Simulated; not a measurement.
## 2H-MoSe2 under 2H-VSSe, AA: dipole of the cell against applied field, fitted and tested on a withheld row

System: 2H-MoSe2 under 2H-VSSe, AA, 3 Se, 1 Mo, 1 V and 1 S in the cell. Cell as run: a = 3.250, b = 3.250, c = 28.081 Å, angles 90.0, 90.0, 120.0°, 6 atoms. From the study “Stack of 2H-MoSe2 under 2H-VSSe, unshifted in a perpendicular field”.

Method: plane-wave DFT, PBE-D3(BJ), built-in PAW; response to a field along the normal, atoms held. The program's warnings: xc potential rough in thin density. There is no gap over 0.03 eV, with or without the field. For an open d or f shell that can be the fault of a semilocal functional without a Hubbard term. Spin-orbit coupling is left out, which matters for the bands of elements this heavy.

The table, with one value held back:

| applied field (V/Å) | dipole of the cell (e·Å) |
| --- | --- |
| -0.05 | ? |
| 0 | -0.0293 |
| 0.05 | 0.0007 |
| 0.1 | 0.0302 |
| 0.2 | 0.0875 |
| 0.3 | 0.1440 |

Q: Fit the rows given and predict the dipole of the cell at applied field = -0.05 V/Å.

**Law.** In a weak field the induced dipole is proportional to the field, so the points should lie on a straight line whose intercept is the permanent dipole. In symbols, p = c0 + c1 F, with dipole of the cell in e·Å.

**Fit.** Least squares on 5 rows: the means are 0.13 for F and 0.04662 for the value; the sums about the means are Sxx = 0.058 and Sxy = 0.033452. So c1 = Sxy/Sxx = 0.576759 and c0 = 0.04662 − c1 × 0.13 = -0.028359.

| applied field (V/Å) | computed | fit | computed − fit |
| --- | --- | --- | --- |
| 0 | -0.0293 | -0.02836 | -0.00094 |
| 0.05 | 0.0007 | 0.00048 | 0.00022 |
| 0.1 | 0.0302 | 0.02932 | 0.00088 |
| 0.2 | 0.0875 | 0.08699 | 0.00051 |
| 0.3 | 0.1440 | 0.14467 | -0.00067 |

The slope, 0.577 e Å²/V, is the response of the cell; times 14.40 eV Å it is a polarisability volume α of 8.31 Å³. Over the cell's area of 9.146 Å², 4πα/A = 11.4 Å, which in a slab model is d (1 − 1/ε).

**Prediction.** At applied field = -0.05 V/Å the law predicts -0.05720 e·Å. The computed value is -0.0596 e·Å, 0.00240 below the prediction (4.2 % of it). The row lies beyond the fitted rows, so this is an extrapolation. The miss is 3.5 times the rms residual of the fit, 0.00070.

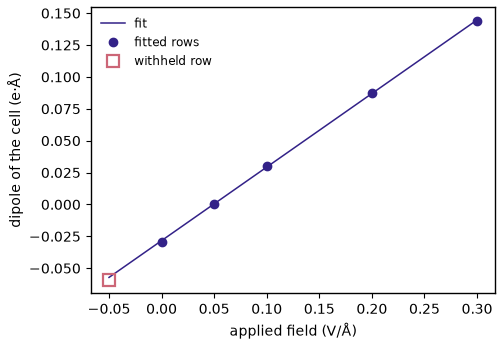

The rows, the fitted law and the withheld row.

Wall times in the study that this comes from, which may hold more runs than are used here (PBE-D3(BJ), spin-polarised, VMoSe3S, 6 atoms, k-mesh 18×18×1, cutoff 420 eV), all on 4 threads of Intel Xeon Platinum 8488C (Sapphire Rapids), shared host:

| run | runs | wall time |
| --- | --- | --- |
| SCF, bands and DOS | 2 | 55 s each |
| SCF and bands | 4 | 42 to 48 s each |

[Hosts, paths, dates, database ids (printed as entryN), source tags and the programs' standing remarks are cut or masked in the printed files.]

[Maps of the electrostatic potential energy from the program leave out the sawtooth potential of an applied field or a dipole correction, so their vacuum need not be flat; planar profiles and work functions include it.]
